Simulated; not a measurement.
**H2Cl (doublet): inputs that go wrong at distance H1–H2 along a hydrogen transfer = 0.880 Å**

2 inputs are run for H2Cl (doublet) as typed; the log has to tell whether the result can be used and what must change.

Program: an electronic-structure code, Gaussian basis. Level of theory: the settings change from run to run. These are calculated values, not measurements.

7 further runs of the same task are left out: 7 that didn't finish.

### 1 The system

The geometry derives from fragments relaxed apart (PBE0/def2-TZVP) and kept rigid, so it is no stationary point. A hydrogen atom is moved between rigid fragments.

3 atoms, charge 0, spin multiplicity 2.

Atoms are counted from 1 here; the program's logs count them from 0.

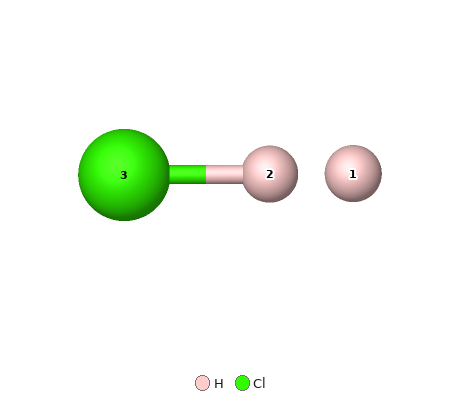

The geometry (hydrogen pink, chlorine green); atoms are numbered from 1 in the order of the file.

### 2 Try 1

The input, in.yaml:

```yaml
crystal:
  periodic: [false, false, false]
  atoms:
    - {symbol: H, position_ang: [0.000000, 0.000000, -1.097000]}
    - {symbol: H, position_ang: [0.000000, 0.000000, -0.217000]}
    - {symbol: Cl, position_ang: [0.000000, 0.000000, 1.314000]}
basis:
  gaussian: {orbitals: aug-cc-pVTZ}
magnetization: {spin_polarized: false, initial_magnetization: 1}
correlation: {method: fci, electrons: all, diis_vectors: 4}
output: {forces: true}
```

Launch:

```
> dft run in.yaml --threads 1 --pin off --events-out ev --progress --plain --max-ram 2393MiB
```

Standard output:

```text
Error: "diis_vectors" apply only to coupled cluster; leave them out
```

Wall time 0.03 s (1 thread of Intel Xeon Platinum 8375C at 2.90GHz, shared host).

Diagnosis: The run was refused. It says: «"diis_vectors" apply only to coupled cluster».

### 3 Try 2

The input, in.yaml:

```yaml
crystal:
  periodic: [false, false, false]
  atoms:
    - {symbol: H, position_ang: [0.000000, 0.000000, -1.097000]}
    - {symbol: H, position_ang: [0.000000, 0.000000, -0.217000]}
    - {symbol: Cl, position_ang: [0.000000, 0.000000, 1.314000]}
basis:
  gaussian: {orbitals: 6-31G, fitting: {mean_field: def2-universal-jkfit}}
magnetization: {spin_polarized: false, initial_magnetization: 1}
hamiltonian: {xc: pbe0}
correlation: {method: fic_mrcisd_q, electrons: outside_noble_gas, active_space: {window: {electrons: 3, orbitals: 3}}}
```

Launched as before.

Standard output:

```text
Error: invalid value for `correlation.active_space`: it starts from restricted Hartree–Fock orbitals; set hamiltonian.xc: hf without magnetization.spin_polarized
```

Wall time 0.03 s (1 thread of Intel Xeon Platinum 8375C at 2.90GHz, shared host).

**Diagnosis.** The run was refused. An active space is asked on a functional's orbitals. Fix: start from Hartree-Fock.

### 4 How the runs ended

```csv
try,level,ended,cause,time
1,FCI/aug-cc-pVTZ,refused,"diis_vectors" apply only to coupled cluster,0.03 s
2,"MRCISD+Q(3,3)/6-31G",refused,an active space is asked on a functional's orbitals,0.03 s
```

2 refused.
